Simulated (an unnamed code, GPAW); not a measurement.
## An Al chain with one Si atom in line: relaxation, then transmission at several levels

How well does an Al chain with one Si atom in line conduct once its atoms have relaxed, and how much do cheaper levels lose?

Program: GPAW 26.7.0 and the unnamed code. Level of theory: unnamed-code plane waves; relaxation of the junction with the lead ends held; PAW set soft_1, in the first sound run; inputs show where later runs differ. Results are calculated unless marked as measured.

## 1. The structure

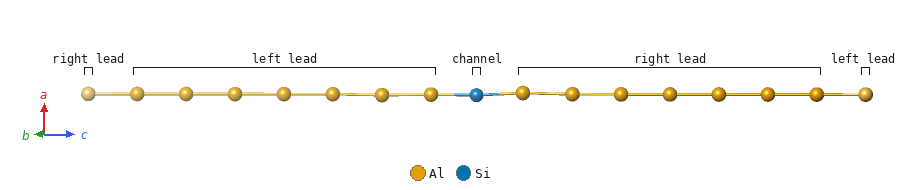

The starting structure, seen from the side, with the c axis across the page (aluminium orange, silicon blue). Some periodic images of atoms are drawn too.

The cell holds 15 atoms: 14 Al and 1 Si. Its edges and angles: a = 9.000 Å, b = 9.000 Å, c = 35.748 Å, α = 90.0°, β = 90.0°, γ = 90.0°. Regions: left lead, 7 atoms (7 Al); channel, 1 atom (1 Si); right lead, 7 atoms (7 Al). Vacuum lies along a and b. The structure is stacked along c, and the current runs across the ab planes.

## 2. Relaxing the atoms

Transmission follows bond lengths closely, so the atoms between the held lead ends are relaxed first, from a slightly shaken start that lets symmetry break.

input.yaml

```yaml
crystal:
  lattice:
    - [9.0, 0.0, 0.0]
    - [0.0, 9.0, 0.0]
    - [0.0, 0.0, 35.7478]
  atoms:
    - { symbol: Al, position: [0.5, 0.5, 0.0335684993] }
    - { symbol: Al, position: [0.5, 0.5, 0.100705498] }
    - { symbol: Al, position: [0.5, 0.5, 0.1678424966] }
    - { symbol: Al, position: [0.5, 0.5, 0.2349794952] }
    - { symbol: Al, position: [0.5, 0.5, 0.3021164939] }
    - { symbol: Al, position: [0.4952304233, 0.4968781743, 0.3695840905] }
    - { symbol: Al, position: [0.4982530446, 0.501752054, 0.4370680072] }
    - { symbol: Si, position: [0.4951882287, 0.5033902126, 0.4995001242] }
    - { symbol: Al, position: [0.5069802833, 0.5024289631, 0.5631571822] }
    - { symbol: Al, position: [0.500671626, 0.5007165931, 0.6310230432] }
    - { symbol: Al, position: [0.5, 0.5, 0.6978835061] }
    - { symbol: Al, position: [0.5, 0.5, 0.7650205048] }
    - { symbol: Al, position: [0.5, 0.5, 0.8321575034] }
    - { symbol: Al, position: [0.5, 0.5, 0.899294502] }
    - { symbol: Al, position: [0.5, 0.5, 0.9664315007] }
kpoints:
  mp_grid: { grid: [1, 1, 2] }
hamiltonian:
  xc: pbe
  pseudopotentials: { kind: paw, paw: { folder: soft_1 } }
scf:
  occupations: { method: fermi_dirac, width: 0.1 }
relax:
  f_tol: 0.03
  max_steps: 80
  constraints: [{ sites: [0, 1, 2, 3, 4, 10, 11, 12, 13, 14] }]
```

The run is started by

```sh
$ dft run input.yaml --threads 4 --pin off --max-ram 8192MiB --backend cpu --events-out ev --progress --plain --runs-dir out
```

Numbers of over 12 decimals in the logs are rounded to 6 here.

Output:

```text
Engine: dft, aarch64-unknown-linux-gnu
Pseudopotentials: kind: paw
Pseudopotential: Al, paw, valence charge 3, recommended cutoff 420 eV (normal), soft_1/Al.paw
Pseudopotential: Si, paw, valence charge 4, recommended cutoff 420 eV (normal), soft_1/Si.paw
Functional definition: PBE
  parameter kappa = 0.804
  parameter beta = 0.066725
  exchange = pbe_x(kappa = kappa, mu = beta*pi^2/3)
  correlation = pbe_c(beta = beta)
Crystal: 15 atoms, lattice volume = 2895.572 Å³
Basis set: ecut = 420 eV, 56523 PW (Γ), exchange–correlation on 128×128×480 points (8 copies of the dense FFT grid, shifted against one another)
Bands: 38, of which v1, the nominal top of the filled ones, is band 23 counted from 1 (22 counted from 0)
Symmetry: 1 space group operations
Space group: P1 (ITA 1), of the structure as read, at distance tolerance 1.4e-4 Å
k-points: 2
Non-local potential: Al, projectors of the file, l = 0: 2, l = 1: 2, l = 2: 1
Non-local potential: Si, projectors of the file, l = 0: 2, l = 1: 2, l = 2: 1
PAW form: soft (Blöchl's): semilocal exchange-correlation on the pseudo side does not see the compensation charge
PAW one-centre angular grid: Al, 110 points (default); XC on 64 Gauss nodes
PAW one-centre angular grid: Si, 110 points (default); XC on 64 Gauss nodes
Initial density: superposition of atomic densities (neutral atoms: chi_scale 0, normalization atom)
Initial wavefunctions: pseudopotential atomic-orbital guess
Functional: x = pbe(κ = 0.804, μ = 0.219515), c = pbe(β = 0.066725)
SCF iter   1: F=—  HF=-8135.798343 eV  |F-HF|=—  |Δ(HF+E_count)|=         —  Δρ=1.40e-2  dr2=1.21e1  ethr=3.10e-3  ⟨swp⟩=8.0  Hψ=423  notcnv=0
preconditioner: auto → LDOS  [metal: Δε(μ)=0.126 eV  Ē_g=4.267 eV  σ=0.100 eV  W_gap=0.30  n_scr=110 (ndim 8)  ℏωp=4.6 eV  f_vac=0.542  D(μ)=19.77/eV (n_scr^D=68)  β→1.0]
SCF iter   2: F=—  HF=-8134.153000 eV  |F-HF|=—  |Δ(HF+E_count)|=    1.65e0  Δρ=8.93e-3  dr2=2.27e1  ethr=3.10e-3  ⟨swp⟩=4.0  Hψ=228  notcnv=0
SCF iter   3: F=—  HF=-8132.795860 eV  |F-HF|=—  |Δ(HF+E_count)|=    1.36e0  Δρ=1.84e-3  dr2=5.27e-1  ethr=3.10e-3  ⟨swp⟩=4.0  Hψ=172  notcnv=0
SCF iter   4: F=—  HF=-8132.790054 eV  |F-HF|=—  |Δ(HF+E_count)|=   5.81e-3  Δρ=7.09e-4  dr2=1.14e-1  ethr=1.14e-3  ⟨swp⟩=1.5  Hψ=98  notcnv=0
SCF iter   5: F=—  HF=-8132.791512 eV  |F-HF|=—  |Δ(HF+E_count)|=   1.46e-3  Δρ=2.71e-4  dr2=1.41e-2  ethr=2.47e-4  ⟨swp⟩=1.0  Hψ=76  notcnv=0
SCF iter   6: F=—  HF=-8132.791683 eV  |F-HF|=—  |Δ(HF+E_count)|=   1.71e-4  Δρ=1.41e-4  dr2=6.76e-3  ethr=3.06e-5  ⟨swp⟩=2.5  Hψ=125  notcnv=0
SCF iter   7: F=—  HF=-8132.791538 eV  |F-HF|=—  |Δ(HF+E_count)|=   1.45e-4  Δρ=5.27e-5  dr2=8.08e-4  ethr=1.47e-5  ⟨swp⟩=1.0  Hψ=76  notcnv=0
SCF iter   8: F=—  HF=-8132.791501 eV  |F-HF|=—  |Δ(HF+E_count)|=   3.73e-5  Δρ=1.96e-5  dr2=4.72e-5  ethr=1.76e-6  ⟨swp⟩=2.0  Hψ=80  notcnv=0
SCF iter   9: F=-8132.791489 eV  HF=-8132.791497 eV  |F-HF|=7.38e-6  |Δ(HF+E_count)|=   3.86e-6  Δρ=6.71e-6  dr2=9.79e-6  ethr=4.89e-8  ⟨swp⟩=5.0  Hψ=243  notcnv=0
SCF 1 converged in 9 iterations: F = -8132.791489 eV  dr2 = 9.79e-6
  greatest PAW one-centre occupation: 0.649 electrons in one spin orbital (limit 2), on the Si atom at site 7 (counted from 0), in its partial waves of l = 0
relax step   1: F+E_penalty+E_count = -8132.79148927 eV  Δ(F+E_penalty+E_count) = +0.000e0 eV  max|allowed force component| = 5.090e-1 eV/Å  Δτ_max = 0.0000 Å  (9 SCF iters, dr2 threshold 2.25e-5 eV, accepted)
Initial density: handed on by an earlier stage of this run
Initial wavefunctions: those handed on with the density
iter 1 solved again at ethr=9.08e-5 eV; its pass at ethr=3.10e-3 eV (dr2=4.18e-2 eV) is discarded
SCF iter   1: F=—  HF=-8132.812418 eV  |F-HF|=—  |Δ(HF+E_count)|=         —  Δρ=4.51e-4  dr2=4.22e-2  ethr=9.08e-5  ⟨swp⟩=1.0  Hψ=215  notcnv=0
preconditioner: auto → LDOS  [metal: Δε(μ)=0.077 eV  Ē_g=3.999 eV  σ=0.100 eV  W_gap=0.19  n_scr=110 (ndim 8)  ℏωp=4.6 eV  f_vac=0.590  D(μ)=19.52/eV (n_scr^D=68)  β→1.0]
SCF iter   2: F=—  HF=-8132.809842 eV  |F-HF|=—  |Δ(HF+E_count)|=   2.58e-3  Δρ=3.14e-4  dr2=1.86e-2  ethr=9.08e-5  ⟨swp⟩=2.0  Hψ=90  notcnv=0
SCF iter   3: F=—  HF=-8132.807780 eV  |F-HF|=—  |Δ(HF+E_count)|=   2.06e-3  Δρ=4.90e-5  dr2=4.34e-4  ethr=4.04e-5  ⟨swp⟩=2.0  Hψ=80  notcnv=0
SCF iter   4: F=—  HF=-8132.807709 eV  |F-HF|=—  |Δ(HF+E_count)|=   7.18e-5  Δρ=2.09e-5  dr2=4.85e-5  ethr=9.43e-7  ⟨swp⟩=2.0  Hψ=110  notcnv=0
SCF iter   5: F=-8132.807705 eV  HF=-8132.807706 eV  |F-HF|=1.19e-6  |Δ(HF+E_count)|=   2.81e-6  Δρ=6.15e-6  dr2=3.40e-6  ethr=3.52e-8  ⟨swp⟩=5.0  Hψ=281  notcnv=0
SCF 2 converged in 5 iterations: F = -8132.807705 eV  dr2 = 3.40e-6
  greatest PAW one-centre occupation: 0.650 electrons in one spin orbital (limit 2), on the Si atom at site 7 (counted from 0), in its partial waves of l = 0
relax step   2: F+E_penalty+E_count = -8132.80770460 eV  Δ(F+E_penalty+E_count) = -1.622e-2 eV  max|allowed force component| = 1.326e-1 eV/Å  Δτ_max = 0.0240 Å  (5 SCF iters, dr2 threshold 1.62e-5 eV, accepted)
iter 1 solved again at ethr=2.68e-4 eV; its pass at ethr=3.10e-3 eV (dr2=1.23e-1 eV) is discarded
SCF iter   1: F=—  HF=-8132.895534 eV  |F-HF|=—  |Δ(HF+E_count)|=         —  Δρ=7.68e-4  dr2=1.03e-1  ethr=2.68e-4  ⟨swp⟩=1.0  Hψ=306  notcnv=0
preconditioner: auto → LDOS  [metal: Δε(μ)=0.075 eV  Ē_g=3.993 eV  σ=0.100 eV  W_gap=0.18  n_scr=110 (ndim 8)  ℏωp=4.6 eV  f_vac=0.589  D(μ)=19.50/eV (n_scr^D=68)  β→1.0]
SCF iter   2: F=—  HF=-8132.887874 eV  |F-HF|=—  |Δ(HF+E_count)|=   7.66e-3  Δρ=4.68e-4  dr2=3.47e-2  ethr=2.23e-4  ⟨swp⟩=2.5  Hψ=114  notcnv=0
SCF iter   3: F=—  HF=-8132.884341 eV  |F-HF|=—  |Δ(HF+E_count)|=   3.53e-3  Δρ=1.24e-4  dr2=2.16e-3  ethr=7.55e-5  ⟨swp⟩=2.5  Hψ=117  notcnv=0
SCF iter   4: F=—  HF=-8132.884204 eV  |F-HF|=—  |Δ(HF+E_count)|=   1.37e-4  Δρ=3.01e-5  dr2=1.17e-4  ethr=4.69e-6  ⟨swp⟩=2.0  Hψ=86  notcnv=0
SCF iter   5: F=—  HF=-8132.884170 eV  |F-HF|=—  |Δ(HF+E_count)|=   3.37e-5  Δρ=1.03e-5  dr2=8.21e-6  ethr=2.54e-7  ⟨swp⟩=2.0  Hψ=109  notcnv=0
SCF iter   6: F=—  HF=-8132.884172 eV  |F-HF|=—  |Δ(HF+E_count)|=   2.18e-6  Δρ=3.65e-6  dr2=1.25e-6  ethr=2.39e-9  ⟨swp⟩=6.0  Hψ=302  notcnv=0
SCF iter   7: F=-8132.884172 eV  HF=-8132.884172 eV  |F-HF|=5.16e-8  |Δ(HF+E_count)|=   1.10e-7  Δρ=1.46e-6  dr2=1.72e-7  ethr=2.39e-9  ⟨swp⟩=5.0  Hψ=237  notcnv=0
SCF 3 converged in 7 iterations: F = -8132.884172 eV  dr2 = 1.72e-7
  greatest PAW one-centre occupation: 0.656 electrons in one spin orbital (limit 2), on the Si atom at site 7 (counted from 0), in its partial waves of l = 0
relax step   3: F+E_penalty+E_count = -8132.88417232 eV  Δ(F+E_penalty+E_count) = -7.647e-2 eV  max|allowed force component| = 4.341e-1 eV/Å  Δτ_max = 0.1999 Å  (7 SCF iters, dr2 threshold 1.10e-6 eV, accepted)
[... from here on, the SCF cycles and remarks between the steps are left out ...]
relax step   4: F+E_penalty+E_count = -8133.04149432 eV  Δ(F+E_penalty+E_count) = -1.573e-1 eV  max|allowed force component| = 4.955e-1 eV/Å  Δτ_max = 0.1950 Å  (5 SCF iters, dr2 threshold 1.28e-5 eV, accepted)
relax step   5: F+E_penalty+E_count = -8133.17258825 eV  Δ(F+E_penalty+E_count) = -1.311e-1 eV  max|allowed force component| = 3.445e-1 eV/Å  Δτ_max = 0.1937 Å  (5 SCF iters, dr2 threshold 1.00e-4 eV, accepted)
relax step   6: F+E_penalty+E_count = -8133.21943750 eV  Δ(F+E_penalty+E_count) = -4.685e-2 eV  max|allowed force component| = 1.718e-1 eV/Å  Δτ_max = 0.1930 Å  (5 SCF iters, dr2 threshold 5.74e-5 eV, accepted)
relax step   7: F+E_penalty+E_count = -8133.24395452 eV  Δ(F+E_penalty+E_count) = -2.452e-2 eV  max|allowed force component| = 7.335e-2 eV/Å  Δτ_max = 0.2000 Å  (7 SCF iters, dr2 threshold 7.35e-6 eV, accepted)
relax step   8: F+E_penalty+E_count = -8133.25550348 eV  Δ(F+E_penalty+E_count) = -1.155e-2 eV  max|allowed force component| = 4.514e-2 eV/Å  Δτ_max = 0.1950 Å  (7 SCF iters, dr2 threshold 9.80e-7 eV, accepted)
relax step   9: F+E_penalty+E_count = -8133.26142085 eV  Δ(F+E_penalty+E_count) = -5.917e-3 eV  max|allowed force component| = 2.561e-2 eV/Å  Δτ_max = 0.1956 Å  (8 SCF iters, accepted)
relax step  10: F+E_penalty+E_count = -8133.26121786 eV  Δ(F+E_penalty+E_count) = +2.030e-4 eV  max|allowed force component| = 2.302e-2 eV/Å  Δτ_max = 0.1211 Å  (7 SCF iters, accepted)
SCF iter   1: F=—  HF=-8133.262611 eV  |F-HF|=—  |Δ(HF+E_count)|=         —  Δρ=2.20e-4  dr2=3.49e-3  ethr=1.70e-4  ⟨swp⟩=2.5  Hψ=192  notcnv=0
preconditioner: auto → LDOS  [metal: Δε(μ)=0.127 eV  Ē_g=3.892 eV  σ=0.100 eV  W_gap=0.30  n_scr=110 (ndim 8)  ℏωp=4.6 eV  f_vac=0.585  D(μ)=20.28/eV (n_scr^D=84)  β→1.0]
SCF iter   2: F=—  HF=-8133.262241 eV  |F-HF|=—  |Δ(HF+E_count)|=   3.70e-4  Δρ=5.98e-5  dr2=2.54e-4  ethr=7.59e-6  ⟨swp⟩=2.0  Hψ=96  notcnv=0
SCF iter   3: F=—  HF=-8133.262331 eV  |F-HF|=—  |Δ(HF+E_count)|=   9.04e-5  Δρ=2.17e-5  dr2=5.73e-5  ethr=5.53e-7  ⟨swp⟩=2.0  Hψ=110  notcnv=0
SCF iter   4: F=—  HF=-8133.262248 eV  |F-HF|=—  |Δ(HF+E_count)|=   8.34e-5  Δρ=9.95e-6  dr2=8.63e-6  ethr=1.25e-7  ⟨swp⟩=3.0  Hψ=131  notcnv=0
SCF iter   5: F=—  HF=-8133.262248 eV  |F-HF|=—  |Δ(HF+E_count)|=   4.29e-7  Δρ=3.36e-6  dr2=1.07e-6  ethr=1.88e-8  ⟨swp⟩=3.0  Hψ=137  notcnv=0
SCF iter   6: F=—  HF=-8133.262248 eV  |F-HF|=—  |Δ(HF+E_count)|=   8.10e-8  Δρ=1.03e-6  dr2=1.34e-7  ethr=2.32e-9  ⟨swp⟩=2.0  Hψ=78  notcnv=0
SCF iter   7: F=-8133.262248 eV  HF=-8133.262248 eV  |F-HF|=1.32e-8  |Δ(HF+E_count)|=   2.41e-8  Δρ=3.98e-7  dr2=2.11e-8  ethr=2.17e-10  ⟨swp⟩=5.0  Hψ=254  notcnv=0
SCF 11 converged in 7 iterations: F = -8133.262248 eV  dr2 = 2.11e-8
relax step  11: F+E_penalty+E_count = -8133.26224813 eV  Δ(F+E_penalty+E_count) = -1.030e-3 eV  max|allowed force component| = 7.219e-3 eV/Å  Δτ_max = 0.0398 Å  (7 SCF iters, accepted)
SCF converged after 7 iterations
Free energy (F): -8133.262248 eV
Harris-Foulkes:  -8133.262248 eV  (|F-HF|=1.32e-8)
Internal energy: -8132.590647 eV  (E = F + TS)
E sigma→0 (E₀):  -8132.926448 eV
Entropy (-TS):   -0.671601 eV (-44.773 meV/atom)
Fermi energy:    -3.085372 eV
--- Per-component energies (eV) ---
  E_band       = -282.586328
  E_kinetic    = 298.951835
  E_local      = -1461.248815  (includes V_loc(G=0)·N_el)
  E_nonlocal   = 173.971092
  E_hartree    = 575.989398
  E_xc         = -539.578448
  E_vxc        = -395.018404  (∫ρ·V_xc dr)
  E_paw        = -7083.678862  (= ΣΔE_a)
  E_vpaw       = -51.221646  (= ΣTr[D̂ρ^β])
  E_aug_tail   = 0.000019  (compensation charges beyond the density's cutoff)
  E_ewald      = -96.996866
  E_smearing   = -0.671601  (= −TS)
  E_closure    = -0.000000  (closes the sum)
  Σ components = -8133.262248   (vs F -8133.262248, Δ=0.00e0)
--- Forces (eV/Å), atoms counted from 1 ---
  atom   1  Al    -0.00071179     0.00022527    -0.00875295
  atom   2  Al    -0.02204867     0.00156672    -0.02291216
  atom   3  Al     0.10029593    -0.00709170    -0.01041876
  atom   4  Al    -0.19679955     0.01356131    -0.08258718
  atom   5  Al     0.11843583    -0.00744539     0.76359199
  atom   6  Al    -0.00080294    -0.00168260    -0.00593127
  atom   7  Al     0.00012445     0.00172138     0.00510897
  atom   8  Si     0.00372699    -0.00000240     0.00333556
  atom   9  Al    -0.00014974    -0.00215520    -0.00208733
  atom  10  Al     0.00032584     0.00134878     0.00721857
  atom  11  Al     0.11712764    -0.00652902    -0.77070159
  atom  12  Al    -0.19707267     0.01090041     0.08251668
  atom  13  Al     0.10032997    -0.00553773     0.01001197
  atom  14  Al    -0.02200326     0.00130012     0.02291938
  atom  15  Al    -0.00077366    -0.00017749     0.00866624
  max |Σ_I F_I| component: 2.19e-5 eV/Å
--- Relaxed structure (11 steps of the walk, 11 accepted, 0 SCFs on fresh bases) ---
  F+E_penalty+E_count = -8133.26224813 eV   max|allowed force component| = 7.219e-3 eV/Å
  atoms:
    - { symbol: Al, position: [0.5, 0.5, 0.033568] }
    - { symbol: Al, position: [0.5, 0.5, 0.100705498] }
    - { symbol: Al, position: [0.5, 0.5, 0.1678424966] }
    - { symbol: Al, position: [0.5, 0.5, 0.2349794952] }
    - { symbol: Al, position: [0.5, 0.5, 0.302116] }
    - { symbol: Al, position: [0.425049, 0.505177, 0.370675] }
    - { symbol: Al, position: [0.468902, 0.501965, 0.442866] }
    - { symbol: Si, position: [0.338636, 0.509806, 0.499919] }
    - { symbol: Al, position: [0.468631, 0.502288, 0.557027] }
    - { symbol: Al, position: [0.425008, 0.504367, 0.629280] }
    - { symbol: Al, position: [0.5, 0.5, 0.697884] }
    - { symbol: Al, position: [0.5, 0.5, 0.7650205048] }
    - { symbol: Al, position: [0.5, 0.5, 0.832158] }
    - { symbol: Al, position: [0.5, 0.5, 0.899295] }
    - { symbol: Al, position: [0.5, 0.5, 0.966432] }
```

It took 43 s on 4 threads of Arm Neoverse V1, shared host; peak memory 2.1 GiB.

The steps of the relaxation:

| step | energy less that of the first step (eV) | largest force component (eV/Å) |
| --- | --- | --- |
| 1 | 0.0000 | 0.5090 |
| 2 | -0.0162 | 0.1326 |
| 3 | -0.0927 | 0.4341 |
| 4 | -0.2500 | 0.4955 |
| 5 | -0.3811 | 0.3445 |
| 6 | -0.4279 | 0.1718 |
| 7 | -0.4525 | 0.0733 |
| 8 | -0.4640 | 0.0451 |
| 9 | -0.4699 | 0.0256 |
| 10 | -0.4697 | 0.0230 |
| 11 | -0.4708 | 0.0072 |

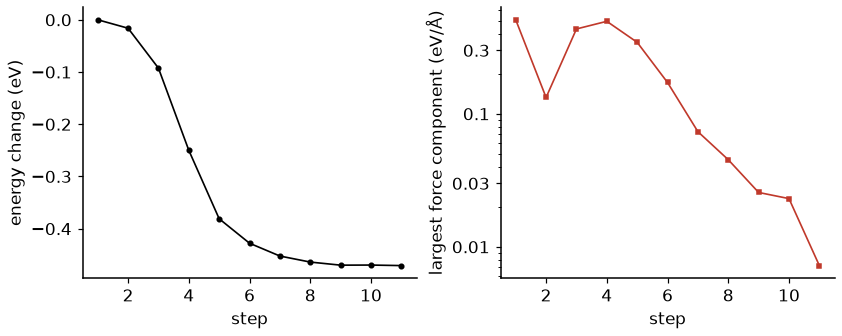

Energy and largest force along the relaxation.

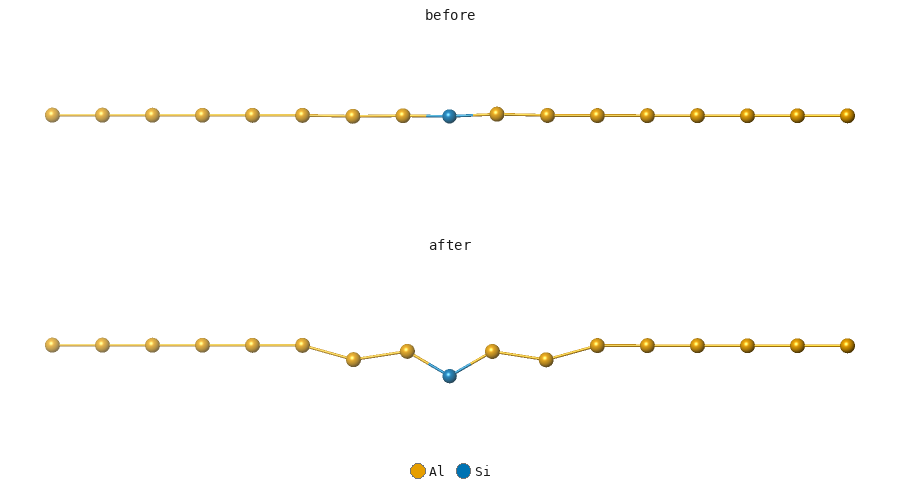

The structure before and after the relaxation, drawn at the same scale.

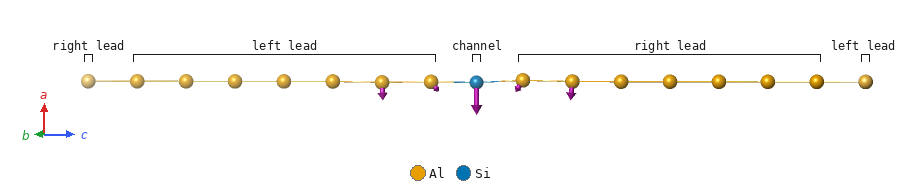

Displacements in the relaxation, scaled; the longest in the cell stands for 1.41 Å. Some periodic images of atoms are drawn too.

The atoms that moved most (Å):

| atom | dx | dy | dz | length |
| --- | --- | --- | --- | --- |
| Si8 | -1.409 | 0.058 | 0.015 | 1.410 |
| Al10 | -0.681 | 0.033 | -0.062 | 0.685 |
| Al6 | -0.632 | 0.075 | 0.039 | 0.637 |
| Al9 | -0.345 | -0.001 | -0.219 | 0.409 |
| Al7 | -0.264 | 0.002 | 0.207 | 0.336 |

Numbers from this step:

```
free energy         : -8133.2622 eV
smearing term TS    : 0.6716 eV
symmetry operations : 1
```

The relaxation lowered the energy of the cell by 0.471 eV.

(Continued in part 2 of 4.)

[Logs are printed without paths, hosts, clocks, repeated set-up lines and the standing remarks that a program may print on its own settings, such as how far it seeks lower states.]

[Hosts, paths, dates, database ids (printed as entryN), source tags and the programs' standing remarks are cut or masked in the printed files.]
